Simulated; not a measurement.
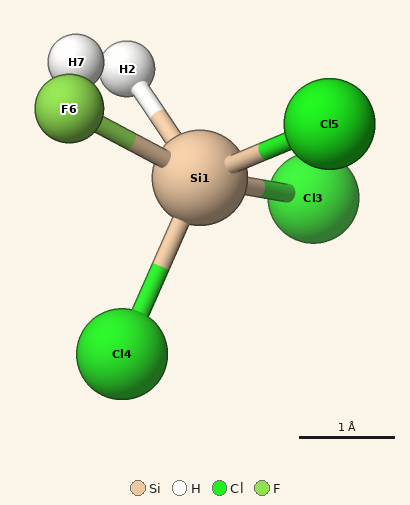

**Figure 1.** The input geometry (ball-and-stick view, seen at a tilt; atoms are numbered from 1 in the order of the input). Bond lengths as drawn: Cl–Si 2.03 to 2.08 Å, F–Si 1.85 Å and H–Si 1.64 Å.

# Run report: SiH₂Cl₃F, molecular dynamics (part 1 of 5)

The run: molecular dynamics of SiH₂Cl₃F. Method and program: RHF/6-31G*.

It belongs to a series of runs on one base structure; here: dynamics from the highest image of the converged band. Figures and captions count atoms from 1; the log counts them from 0 in places.

### Output
```
Engine: dft, aarch64-unknown-linux-gnu
Functional definition: HF
  exchange = exact_x
  correlation = 0
950 factors; integrals over basis functions are off by at most 7.1e-4 eV
mean field evaluation 1: about -48107.3922 eV, gradient 3.2e1 eV
mean field evaluation 2: about -48107.4838 eV, gradient 3.2e1 eV
mean field evaluation 4: about -48110.0152 eV, gradient 2.3e0 eV
mean field evaluation 8: about -48110.0402 eV, gradient 1.7e-4 eV
mean field -48110.04019224 eV, -1768.0113669082 hartree, gradient 1.1e-5 eV, S^2 0.000000; 0 other end points of the search recorded, 0 dependent functions left out
the calculation of the forces begins
reference -48110.04019224 eV, -1768.0113669082 hartree; 38, 38 occupied and 57, 57 virtual orbitals, 950 factors
md step     0: t =     0.00 fs  T =   100.0 K  F+E_penalty+E_count = -48110.04019224 eV  E_kin = 0.064630 eV  conserved = -48109.97556224 eV  (33 SCF iters)
these checks for a lower state are left out or cut short: starts, cluster_reference, orbital_swaps, neighbouring_geometries, increment
950 factors; integrals over basis functions are off by at most 7.1e-4 eV
mean field evaluation 16: about -48110.0392 eV, gradient 1.4e-5 eV
mean field -48110.03922035 eV, -1768.0113311919 hartree, gradient 1.5e-5 eV, S^2 0.000000; 0 other end points of the search recorded, 0 dependent functions left out
the calculation of the forces begins
reference -48110.03922035 eV, -1768.0113311919 hartree; 38, 38 occupied and 57, 57 virtual orbitals, 950 factors
md step     1: t =     0.50 fs  T =    98.5 K  F+E_penalty+E_count = -48110.03922035 eV  E_kin = 0.063667 eV  conserved = -48109.97555314 eV  (27 SCF iters)
[... from here on the SCF iterations and repeated set-up lines of each step are left out, up to the last step ...]
md step     2: t =     1.00 fs  T =    94.3 K  F+E_penalty+E_count = -48110.03647446 eV  E_kin = 0.060946 eV  conserved = -48109.97552880 eV  (28 SCF iters)
md step     3: t =     1.50 fs  T =    88.0 K  F+E_penalty+E_count = -48110.03233575 eV  E_kin = 0.056842 eV  conserved = -48109.97549328 eV  (27 SCF iters)
md step     4: t =     2.00 fs  T =    80.3 K  F+E_penalty+E_count = -48110.02736407 eV  E_kin = 0.051912 eV  conserved = -48109.97545190 eV  (27 SCF iters)
md step     5: t =     2.50 fs  T =    72.4 K  F+E_penalty+E_count = -48110.02221388 eV  E_kin = 0.046803 eV  conserved = -48109.97541047 eV  (27 SCF iters)
md step     6: t =     3.00 fs  T =    65.2 K  F+E_penalty+E_count = -48110.01754233 eV  E_kin = 0.042168 eV  conserved = -48109.97537440 eV  (27 SCF iters)
md step     7: t =     3.50 fs  T =    59.7 K  F+E_penalty+E_count = -48110.01392205 eV  E_kin = 0.038574 eV  conserved = -48109.97534826 eV  (27 SCF iters)
md step     8: t =     4.00 fs  T =    56.4 K  F+E_penalty+E_count = -48110.01176822 eV  E_kin = 0.036433 eV  conserved = -48109.97533515 eV  (25 SCF iters)
md step     9: t =     4.50 fs  T =    55.6 K  F+E_penalty+E_count = -48110.01128809 eV  E_kin = 0.035951 eV  conserved = -48109.97533669 eV  (26 SCF iters)
md step    10: t =     5.00 fs  T =    57.4 K  F+E_penalty+E_count = -48110.01245718 eV  E_kin = 0.037105 eV  conserved = -48109.97535243 eV  (27 SCF iters)
md step    11: t =     5.50 fs  T =    61.3 K  F+E_penalty+E_count = -48110.01502614 eV  E_kin = 0.039646 eV  conserved = -48109.97538019 eV  (27 SCF iters)
md step    12: t =     6.00 fs  T =    66.8 K  F+E_penalty+E_count = -48110.01855686 eV  E_kin = 0.043141 eV  conserved = -48109.97541590 eV  (26 SCF iters)
md step    13: t =     6.50 fs  T =    72.8 K  F+E_penalty+E_count = -48110.02248698 eV  E_kin = 0.047033 eV  conserved = -48109.97545428 eV  (27 SCF iters)
md step    14: t =     7.00 fs  T =    78.5 K  F+E_penalty+E_count = -48110.02621559 eV  E_kin = 0.050726 eV  conserved = -48109.97548914 eV  (28 SCF iters)
md step    15: t =     7.50 fs  T =    83.1 K  F+E_penalty+E_count = -48110.02920266 eV  E_kin = 0.053689 eV  conserved = -48109.97551411 eV  (26 SCF iters)
md step    16: t =     8.00 fs  T =    85.9 K  F+E_penalty+E_count = -48110.03107005 eV  E_kin = 0.055546 eV  conserved = -48109.97552361 eV  (26 SCF iters)
md step    17: t =     8.50 fs  T =    86.9 K  F+E_penalty+E_count = -48110.03169008 eV  E_kin = 0.056176 eV  conserved = -48109.97551368 eV  (26 SCF iters)
md step    18: t =     9.00 fs  T =    86.3 K  F+E_penalty+E_count = -48110.03124735 eV  E_kin = 0.055764 eV  conserved = -48109.97548285 eV  (26 SCF iters)
md step    19: t =     9.50 fs  T =    84.8 K  F+E_penalty+E_count = -48110.03026109 eV  E_kin = 0.054828 eV  conserved = -48109.97543264 eV  (27 SCF iters)
md step    20: t =    10.00 fs  T =    83.9 K  F+E_penalty+E_count = -48110.02956095 eV  E_kin = 0.054194 eV  conserved = -48109.97536745 eV  (27 SCF iters)
md step    21: t =    10.50 fs  T =    85.0 K  F+E_penalty+E_count = -48110.03021734 eV  E_kin = 0.054923 eV  conserved = -48109.97529405 eV  (27 SCF iters)
md step    22: t =    11.00 fs  T =    90.1 K  F+E_penalty+E_count = -48110.03343623 eV  E_kin = 0.058216 eV  conserved = -48109.97522026 eV  (27 SCF iters)
md step    23: t =    11.50 fs  T =   101.0 K  F+E_penalty+E_count = -48110.04043769 eV  E_kin = 0.065284 eV  conserved = -48109.97515349 eV  (28 SCF iters)
md step    24: t =    12.00 fs  T =   119.5 K  F+E_penalty+E_count = -48110.05234079 eV  E_kin = 0.077241 eV  conserved = -48109.97509955 eV  (35 SCF iters)
md step    25: t =    12.50 fs  T =   147.0 K  F+E_penalty+E_count = -48110.07007528 eV  E_kin = 0.095014 eV  conserved = -48109.97506177 eV  (34 SCF iters)
md step    26: t =    13.00 fs  T =   184.6 K  F+E_penalty+E_count = -48110.09433153 eV  E_kin = 0.119290 eV  conserved = -48109.97504138 eV  (34 SCF iters)
md step    27: t =    13.50 fs  T =   232.9 K  F+E_penalty+E_count = -48110.12554617 eV  E_kin = 0.150508 eV  conserved = -48109.97503837 eV  (34 SCF iters)
md step    28: t =    14.00 fs  T =   292.2 K  F+E_penalty+E_count = -48110.16390719 eV  E_kin = 0.188854 eV  conserved = -48109.97505323 eV  (33 SCF iters)
md step    29: t =    14.50 fs  T =   362.5 K  F+E_penalty+E_count = -48110.20935446 eV  E_kin = 0.234267 eV  conserved = -48109.97508776 eV  (33 SCF iters)
md step    30: t =    15.00 fs  T =   443.2 K  F+E_penalty+E_count = -48110.26156004 eV  E_kin = 0.286415 eV  conserved = -48109.97514474 eV  (34 SCF iters)
md step    31: t =    15.50 fs  T =   533.3 K  F+E_penalty+E_count = -48110.31989554 eV  E_kin = 0.344671 eV  conserved = -48109.97522436 eV  (32 SCF iters)
md step    32: t =    16.00 fs  T =   631.5 K  F+E_penalty+E_count = -48110.38343148 eV  E_kin = 0.408111 eV  conserved = -48109.97532002 eV  (33 SCF iters)
md step    33: t =    16.50 fs  T =   735.9 K  F+E_penalty+E_count = -48110.45103071 eV  E_kin = 0.475615 eV  conserved = -48109.97541560 eV  (32 SCF iters)
md step    34: t =    17.00 fs  T =   844.9 K  F+E_penalty+E_count = -48110.52156902 eV  E_kin = 0.546079 eV  conserved = -48109.97548976 eV  (33 SCF iters)
md step    35: t =    17.50 fs  T =   957.3 K  F+E_penalty+E_count = -48110.59421493 eV  E_kin = 0.618686 eV  conserved = -48109.97552879 eV  (33 SCF iters)
md step    36: t =    18.00 fs  T =  1072.3 K  F+E_penalty+E_count = -48110.66858703 eV  E_kin = 0.693048 eV  conserved = -48109.97553947 eV  (32 SCF iters)
md step    37: t =    18.50 fs  T =  1190.0 K  F+E_penalty+E_count = -48110.74461667 eV  E_kin = 0.769069 eV  conserved = -48109.97554751 eV  (32 SCF iters)
md step    38: t =    19.00 fs  T =  1309.9 K  F+E_penalty+E_count = -48110.82215819 eV  E_kin = 0.846582 eV  conserved = -48109.97557601 eV  (34 SCF iters)
md step    39: t =    19.50 fs  T =  1431.3 K  F+E_penalty+E_count = -48110.90066614 eV  E_kin = 0.925042 eV  conserved = -48109.97562372 eV  (33 SCF iters)
md step    40: t =    20.00 fs  T =  1552.8 K  F+E_penalty+E_count = -48110.97926130 eV  E_kin = 1.003600 eV  conserved = -48109.97566150 eV  (34 SCF iters)
md step    41: t =    20.50 fs  T =  1673.4 K  F+E_penalty+E_count = -48111.05718122 eV  E_kin = 1.081519 eV  conserved = -48109.97566231 eV  (34 SCF iters)
md step    42: t =    21.00 fs  T =  1792.7 K  F+E_penalty+E_count = -48111.13422183 eV  E_kin = 1.158598 eV  conserved = -48109.97562350 eV  (35 SCF iters)
md step    43: t =    21.50 fs  T =  1911.2 K  F+E_penalty+E_count = -48111.21080868 eV  E_kin = 1.235240 eV  conserved = -48109.97556866 eV  (34 SCF iters)
md step    44: t =    22.00 fs  T =  2030.2 K  F+E_penalty+E_count = -48111.28764848 eV  E_kin = 1.312115 eV  conserved = -48109.97553328 eV  (35 SCF iters)
md step    45: t =    22.50 fs  T =  2150.2 K  F+E_penalty+E_count = -48111.36520237 eV  E_kin = 1.389662 eV  conserved = -48109.97554051 eV  (35 SCF iters)
md step    46: t =    23.00 fs  T =  2271.0 K  F+E_penalty+E_count = -48111.44331751 eV  E_kin = 1.467726 eV  conserved = -48109.97559165 eV  (35 SCF iters)
md step    47: t =    23.50 fs  T =  2391.4 K  F+E_penalty+E_count = -48111.52120685 eV  E_kin = 1.545543 eV  conserved = -48109.97566409 eV  (34 SCF iters)
md step    48: t =    24.00 fs  T =  2509.8 K  F+E_penalty+E_count = -48111.59778366 eV  E_kin = 1.622057 eV  conserved = -48109.97572651 eV  (34 SCF iters)
md step    49: t =    24.50 fs  T =  2624.7 K  F+E_penalty+E_count = -48111.67213407 eV  E_kin = 1.696375 eV  conserved = -48109.97575925 eV  (35 SCF iters)
md step    50: t =    25.00 fs  T =  2735.6 K  F+E_penalty+E_count = -48111.74380306 eV  E_kin = 1.768031 eV  conserved = -48109.97577253 eV  (35 SCF iters)
md step    51: t =    25.50 fs  T =  2842.1 K  F+E_penalty+E_count = -48111.81264126 eV  E_kin = 1.836842 eV  conserved = -48109.97579878 eV  (35 SCF iters)
md step    52: t =    26.00 fs  T =  2943.6 K  F+E_penalty+E_count = -48111.87830374 eV  E_kin = 1.902435 eV  conserved = -48109.97586865 eV  (34 SCF iters)
md step    53: t =    26.50 fs  T =  3038.6 K  F+E_penalty+E_count = -48111.93980807 eV  E_kin = 1.963830 eV  conserved = -48109.97597814 eV  (34 SCF iters)
md step    54: t =    27.00 fs  T =  3124.7 K  F+E_penalty+E_count = -48111.99558531 eV  E_kin = 2.019493 eV  conserved = -48109.97609248 eV  (33 SCF iters)
md step    55: t =    27.50 fs  T =  3199.5 K  F+E_penalty+E_count = -48112.04400606 eV  E_kin = 2.067834 eV  conserved = -48109.97617250 eV  (33 SCF iters)
md step    56: t =    28.00 fs  T =  3261.3 K  F+E_penalty+E_count = -48112.08397113 eV  E_kin = 2.107767 eV  conserved = -48109.97620400 eV  (34 SCF iters)
md step    57: t =    28.50 fs  T =  3309.5 K  F+E_penalty+E_count = -48112.11516574 eV  E_kin = 2.138943 eV  conserved = -48109.97622312 eV  (33 SCF iters)
md step    58: t =    29.00 fs  T =  3344.5 K  F+E_penalty+E_count = -48112.13776827 eV  E_kin = 2.161559 eV  conserved = -48109.97620974 eV  (34 SCF iters)
md step    59: t =    29.50 fs  T =  3366.8 K  F+E_penalty+E_count = -48112.15219007 eV  E_kin = 2.175985 eV  conserved = -48109.97620488 eV  (34 SCF iters)
md step    60: t =    30.00 fs  T =  3376.9 K  F+E_penalty+E_count = -48112.15869916 eV  E_kin = 2.182493 eV  conserved = -48109.97620607 eV  (34 SCF iters)
md step    61: t =    30.50 fs  T =  3375.0 K  F+E_penalty+E_count = -48112.15746974 eV  E_kin = 2.181279 eV  conserved = -48109.97619060 eV  (34 SCF iters)
md step    62: t =    31.00 fs  T =  3361.9 K  F+E_penalty+E_count = -48112.14892763 eV  E_kin = 2.172800 eV  conserved = -48109.97612739 eV  (33 SCF iters)
md step    63: t =    31.50 fs  T =  3339.4 K  F+E_penalty+E_count = -48112.13423142 eV  E_kin = 2.158236 eV  conserved = -48109.97599506 eV  (27 SCF iters)
md step    64: t =    32.00 fs  T =  3310.8 K  F+E_penalty+E_count = -48112.11558488 eV  E_kin = 2.139783 eV  conserved = -48109.97580163 eV  (26 SCF iters)
md step    65: t =    32.50 fs  T =  3281.0 K  F+E_penalty+E_count = -48112.09610195 eV  E_kin = 2.120516 eV  conserved = -48109.97558561 eV  (26 SCF iters)
md step    66: t =    33.00 fs  T =  3255.2 K  F+E_penalty+E_count = -48112.07921784 eV  E_kin = 2.103825 eV  conserved = -48109.97539327 eV  (27 SCF iters)
md step    67: t =    33.50 fs  T =  3238.0 K  F+E_penalty+E_count = -48112.06799239 eV  E_kin = 2.092745 eV  conserved = -48109.97524757 eV  (35 SCF iters)
md step    68: t =    34.00 fs  T =  3233.2 K  F+E_penalty+E_count = -48112.06475837 eV  E_kin = 2.089619 eV  conserved = -48109.97513985 eV  (27 SCF iters)
md step    69: t =    34.50 fs  T =  3243.4 K  F+E_penalty+E_count = -48112.07124698 eV  E_kin = 2.096198 eV  conserved = -48109.97504907 eV  (27 SCF iters)
md step    70: t =    35.00 fs  T =  3270.8 K  F+E_penalty+E_count = -48112.08889775 eV  E_kin = 2.113928 eV  conserved = -48109.97496989 eV  (27 SCF iters)
md step    71: t =    35.50 fs  T =  3317.4 K  F+E_penalty+E_count = -48112.11894684 eV  E_kin = 2.144023 eV  conserved = -48109.97492371 eV  (26 SCF iters)
md step    72: t =    36.00 fs  T =  3384.2 K  F+E_penalty+E_count = -48112.16213778 eV  E_kin = 2.187202 eV  conserved = -48109.97493542 eV  (26 SCF iters)
md step    73: t =    36.50 fs  T =  3470.9 K  F+E_penalty+E_count = -48112.21827794 eV  E_kin = 2.243250 eV  conserved = -48109.97502745 eV  (27 SCF iters)
md step    74: t =    37.00 fs  T =  3575.3 K  F+E_penalty+E_count = -48112.28590484 eV  E_kin = 2.310707 eV  conserved = -48109.97519834 eV  (27 SCF iters)
md step    75: t =    37.50 fs  T =  3693.2 K  F+E_penalty+E_count = -48112.36231521 eV  E_kin = 2.386896 eV  conserved = -48109.97541930 eV  (26 SCF iters)
md step    76: t =    38.00 fs  T =  3819.2 K  F+E_penalty+E_count = -48112.44400142 eV  E_kin = 2.468355 eV  conserved = -48109.97564669 eV  (27 SCF iters)
md step    77: t =    38.50 fs  T =  3947.9 K  F+E_penalty+E_count = -48112.52733636 eV  E_kin = 2.551498 eV  conserved = -48109.97583850 eV  (34 SCF iters)
md step    78: t =    39.00 fs  T =  4074.3 K  F+E_penalty+E_count = -48112.60921388 eV  E_kin = 2.633237 eV  conserved = -48109.97597669 eV  (34 SCF iters)
md step    79: t =    39.50 fs  T =  4195.0 K  F+E_penalty+E_count = -48112.68731995 eV  E_kin = 2.711244 eV  conserved = -48109.97607576 eV  (33 SCF iters)
md step    80: t =    40.00 fs  T =  4307.2 K  F+E_penalty+E_count = -48112.75992047 eV  E_kin = 2.783754 eV  conserved = -48109.97616617 eV  (34 SCF iters)
md step    81: t =    40.50 fs  T =  4408.4 K  F+E_penalty+E_count = -48112.82541551 eV  E_kin = 2.849151 eV  conserved = -48109.97626430 eV  (33 SCF iters)
md step    82: t =    41.00 fs  T =  4496.0 K  F+E_penalty+E_count = -48112.88211092 eV  E_kin = 2.905758 eV  conserved = -48109.97635304 eV  (33 SCF iters)
md step    83: t =    41.50 fs  T =  4567.6 K  F+E_penalty+E_count = -48112.92846467 eV  E_kin = 2.952064 eV  conserved = -48109.97640067 eV  (33 SCF iters)
md step    84: t =    42.00 fs  T =  4622.0 K  F+E_penalty+E_count = -48112.96358374 eV  E_kin = 2.987198 eV  conserved = -48109.97638526 eV  (33 SCF iters)
md step    85: t =    42.50 fs  T =  4659.2 K  F+E_penalty+E_count = -48112.98755025 eV  E_kin = 3.011235 eV  conserved = -48109.97631499 eV  (33 SCF iters)
md step    86: t =    43.00 fs  T =  4680.6 K  F+E_penalty+E_count = -48113.00130456 eV  E_kin = 3.025084 eV  conserved = -48109.97622030 eV  (34 SCF iters)
md step    87: t =    43.50 fs  T =  4688.3 K  F+E_penalty+E_count = -48113.00618198 eV  E_kin = 3.030048 eV  conserved = -48109.97613403 eV  (33 SCF iters)
md step    88: t =    44.00 fs  T =  4684.1 K  F+E_penalty+E_count = -48113.00339963 eV  E_kin = 3.027324 eV  conserved = -48109.97607543 eV  (34 SCF iters)
md step    89: t =    44.50 fs  T =  4669.2 K  F+E_penalty+E_count = -48112.99376622 eV  E_kin = 3.017725 eV  conserved = -48109.97604074 eV  (34 SCF iters)
md step    90: t =    45.00 fs  T =  4644.5 K  F+E_penalty+E_count = -48112.97773285 eV  E_kin = 3.001739 eV  conserved = -48109.97599379 eV  (33 SCF iters)
md step    91: t =    45.50 fs  T =  4610.7 K  F+E_penalty+E_count = -48112.95579595 eV  E_kin = 2.979863 eV  conserved = -48109.97593256 eV  (34 SCF iters)
md step    92: t =    46.00 fs  T =  4569.1 K  F+E_penalty+E_count = -48112.92882863 eV  E_kin = 2.952993 eV  conserved = -48109.97583585 eV  (33 SCF iters)
md step    93: t =    46.50 fs  T =  4522.0 K  F+E_penalty+E_count = -48112.89827687 eV  E_kin = 2.922556 eV  conserved = -48109.97572072 eV  (26 SCF iters)
md step    94: t =    47.00 fs  T =  4472.0 K  F+E_penalty+E_count = -48112.86586980 eV  E_kin = 2.890245 eV  conserved = -48109.97562503 eV  (26 SCF iters)
md step    95: t =    47.50 fs  T =  4421.3 K  F+E_penalty+E_count = -48112.83306128 eV  E_kin = 2.857486 eV  conserved = -48109.97557563 eV  (27 SCF iters)
md step    96: t =    48.00 fs  T =  4371.1 K  F+E_penalty+E_count = -48112.80063404 eV  E_kin = 2.825071 eV  conserved = -48109.97556331 eV  (26 SCF iters)
md step    97: t =    48.50 fs  T =  4321.9 K  F+E_penalty+E_count = -48112.76881128 eV  E_kin = 2.793256 eV  conserved = -48109.97555491 eV  (26 SCF iters)
md step    98: t =    49.00 fs  T =  4273.9 K  F+E_penalty+E_count = -48112.73776095 eV  E_kin = 2.762242 eV  conserved = -48109.97551942 eV  (26 SCF iters)
md step    99: t =    49.50 fs  T =  4228.1 K  F+E_penalty+E_count = -48112.70806845 eV  E_kin = 2.732617 eV  conserved = -48109.97545118 eV  (26 SCF iters)
md step   100: t =    50.00 fs  T =  4186.1 K  F+E_penalty+E_count = -48112.68082084 eV  E_kin = 2.705450 eV  conserved = -48109.97537118 eV  (27 SCF iters)
md step   101: t =    50.50 fs  T =  4149.7 K  F+E_penalty+E_count = -48112.65728821 eV  E_kin = 2.681980 eV  conserved = -48109.97530829 eV  (26 SCF iters)
md step   102: t =    51.00 fs  T =  4120.7 K  F+E_penalty+E_count = -48112.63846660 eV  E_kin = 2.663184 eV  conserved = -48109.97528251 eV  (26 SCF iters)
md step   103: t =    51.50 fs  T =  4099.5 K  F+E_penalty+E_count = -48112.62477047 eV  E_kin = 2.649479 eV  conserved = -48109.97529101 eV  (26 SCF iters)
md step   104: t =    52.00 fs  T =  4085.9 K  F+E_penalty+E_count = -48112.61606136 eV  E_kin = 2.640747 eV  conserved = -48109.97531441 eV  (26 SCF iters)
md step   105: t =    52.50 fs  T =  4079.6 K  F+E_penalty+E_count = -48112.61197800 eV  E_kin = 2.636655 eV  conserved = -48109.97532252 eV  (26 SCF iters)
md step   106: t =    53.00 fs  T =  4080.3 K  F+E_penalty+E_count = -48112.61239352 eV  E_kin = 2.637096 eV  conserved = -48109.97529703 eV  (26 SCF iters)
md step   107: t =    53.50 fs  T =  4088.6 K  F+E_penalty+E_count = -48112.61768315 eV  E_kin = 2.642435 eV  conserved = -48109.97524844 eV  (26 SCF iters)
md step   108: t =    54.00 fs  T =  4105.5 K  F+E_penalty+E_count = -48112.62856828 eV  E_kin = 2.653357 eV  conserved = -48109.97521102 eV  (26 SCF iters)
md step   109: t =    54.50 fs  T =  4131.8 K  F+E_penalty+E_count = -48112.64560315 eV  E_kin = 2.670386 eV  conserved = -48109.97521713 eV  (26 SCF iters)
md step   110: t =    55.00 fs  T =  4167.5 K  F+E_penalty+E_count = -48112.66869383 eV  E_kin = 2.693425 eV  conserved = -48109.97526887 eV  (26 SCF iters)
md step   111: t =    55.50 fs  T =  4211.2 K  F+E_penalty+E_count = -48112.69706224 eV  E_kin = 2.721725 eV  conserved = -48109.97533718 eV  (26 SCF iters)
md step   112: t =    56.00 fs  T =  4261.6 K  F+E_penalty+E_count = -48112.72968090 eV  E_kin = 2.754294 eV  conserved = -48109.97538701 eV  (26 SCF iters)
md step   113: t =    56.50 fs  T =  4317.5 K  F+E_penalty+E_count = -48112.76579850 eV  E_kin = 2.790393 eV  conserved = -48109.97540593 eV  (26 SCF iters)
md step   114: t =    57.00 fs  T =  4378.4 K  F+E_penalty+E_count = -48112.80513680 eV  E_kin = 2.829728 eV  conserved = -48109.97540897 eV  (26 SCF iters)
md step   115: t =    57.50 fs  T =  4444.1 K  F+E_penalty+E_count = -48112.84765885 eV  E_kin = 2.872233 eV  conserved = -48109.97542571 eV  (34 SCF iters)
md step   116: t =    58.00 fs  T =  4514.4 K  F+E_penalty+E_count = -48112.89311441 eV  E_kin = 2.917634 eV  conserved = -48109.97548005 eV  (27 SCF iters)
md step   117: t =    58.50 fs  T =  4587.8 K  F+E_penalty+E_count = -48112.94067249 eV  E_kin = 2.965097 eV  conserved = -48109.97557587 eV  (26 SCF iters)
md step   118: t =    59.00 fs  T =  4662.2 K  F+E_penalty+E_count = -48112.98885891 eV  E_kin = 3.013163 eV  conserved = -48109.97569608 eV  (27 SCF iters)
md step   119: t =    59.50 fs  T =  4734.7 K  F+E_penalty+E_count = -48113.03583104 eV  E_kin = 3.060021 eV  conserved = -48109.97581023 eV  (26 SCF iters)
```

Cost: the run behind this (7 atoms in its input) needed 4.6 min of wall time on 2 threads of Arm Neoverse V1, with a peak memory of 0.2 GiB. Launch command: `dft run input.yaml --threads 2 --pin off --max-ram 3072MiB --backend cpu --events-out ev --progress --plain --runs-dir out`. The host was shared, so the time is rough. The program was a development build.
